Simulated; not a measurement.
# Ho2C: what a guessed cell relaxes into

Aim: relax a trial structure of Ho2C and see where it ends.

Computed with an electronic-structure code (DFT PBE, scalar-relativistic, plane waves, PAW; 4f electrons in the core of a trivalent norm-conserving potential, unless a step's input says otherwise).

### Step 1. The structure to begin with

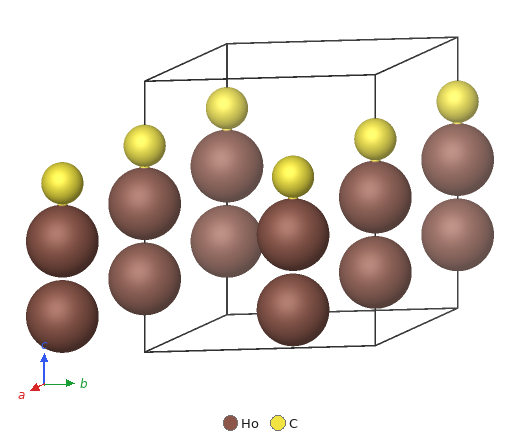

The starting structure, seen slightly off an axis (holmium brown, carbon yellow). 2×1×1 cells are drawn. Atoms on the faces are drawn again on the opposite ones.

As a file:

```cif
data_structure
_symmetry_space_group_name_H-M 'P 1'
_symmetry_Int_Tables_number 1
_cell_length_a 4.6262
_cell_length_b 4.6262
_cell_length_c 5.4411
_cell_angle_alpha 90.000
_cell_angle_beta 90.000
_cell_angle_gamma 120.000
_cell_volume 100.85
loop_
_atom_site_label
_atom_site_type_symbol
_atom_site_fract_x
_atom_site_fract_y
_atom_site_fract_z
_atom_site_occupancy
Ho1 Ho 0.00000 0.00000 0.54833 1
Ho2 Ho 0.00000 0.00000 0.27045 1
C1 C 0.00000 0.00000 0.76218 1
```

Recipe of the guess: random cell by space group and Wyckoff sites (P6mm, No. 183). Its size is a rough estimate.

### Step 2. Probe: one point on a coarse mesh

File input.yaml:

```yaml
crystal:
  lattice:
    - [4.62616101, 0.0, 0.0]
    - [-2.31308051, 4.00637296, 0.0]
    - [0.0, 0.0, 5.4410845]
  atoms:
    - { symbol: Ho, position: [0.0, 0.0, 0.54833193] }
    - { symbol: Ho, position: [0.0, 0.0, 0.2704541] }
    - { symbol: C, position: [0.0, 0.0, 0.76217767] }
basis:
  ecutwfc: 690
kpoints:
  mp_grid: { grid: [6, 6, 4] }
hamiltonian:
  xc: pbe
  pseudopotentials:
    kind: paw
    paw: { Ho: "pseudopotentials/pbe/nc/lanthanide_3plus/Ho.nc.paw" }
scf:
  occupations: { method: gaussian, width: 0.1 }
  lower_state_search: "off"
output:
  forces: true
  stress: true
  eigenvalues: true
```

Run with:

```console
dft run input.yaml --threads 1 --pin off --max-ram 2560MiB --backend cpu --events-out ev --progress --plain --runs-dir out
```

Output, shortened:

```text
Warning: RAYON_NUM_THREADS=1 ignored (pool sized by the plan → 1); use --threads N
Ho: read from a norm-conserving record beside PAW files; such a site has no one-centre terms, and under a hybrid no exact exchange with its core (scaled_semilocal), whatever hamiltonian.pseudopotentials.frozen_core_exchange says
[...]
Pseudopotentials: kind: paw
Pseudopotential: Ho, nc, valence charge 11, recommended cutoff 680.284656 eV (normal), <dir>
Pseudopotential: C, paw, valence charge 4, recommended cutoff 420 eV (normal), C.paw
Functional definition: PBE
[...]
Crystal: 3 atoms, lattice volume = 100.846 Å³
Basis set: ecut = 690 eV, 4139 PW (Γ), exchange–correlation on 80×80×96 points (8 copies of the dense FFT grid, shifted against one another)
[...]
Free energy (F): -2600.286755 eV
[...]
E sigma→0 (E₀):  -2600.280884 eV
Entropy (-TS):   -0.011743 eV (-3.914 meV/atom)
Fermi energy:    4.904420 eV
[...]
--- Forces (eV/Å), atoms counted from 1 ---
  atom   1  Ho     0.00000000     0.00000000    17.27283562
  atom   2  Ho    -0.00000000    -0.00000000  -111.20149385
  atom   3  C      0.00000000     0.00000000    93.92906745
[...]
--- Stress (GPa, compression-positive) ---
       -3.560643       0.000000       0.000000
        0.000000      -3.560643      -0.000000
        0.000000      -0.000000     438.319246
  P = ⅓ Tr σ = 143.7327 GPa (1437.327 kbar)
--- Band table (eV; the first three rows and the last of 21) ---
  k-point 0: bands = ["-52.8239", "-42.4094", "-29.4748", "-23.1124", "-23.1124", "-16.6574", "-16.6574", "-11.0615", "-1.2038", "-0.3970", "-0.3970", "1.3208", "4.8711", "4.8711", "7.1085", "9.6989", "11.0253"]
[...]
```

Wall time 6.1 s (1 thread of Arm Neoverse V2, shared host); peak memory 0.33 GiB.

The probe gives pressure 143.7 GPa, largest force 111.20 eV/Å, gap on this mesh none (metal). A guess like this is first relaxed loosely on the coarse mesh.

[end of part 1 of 3]
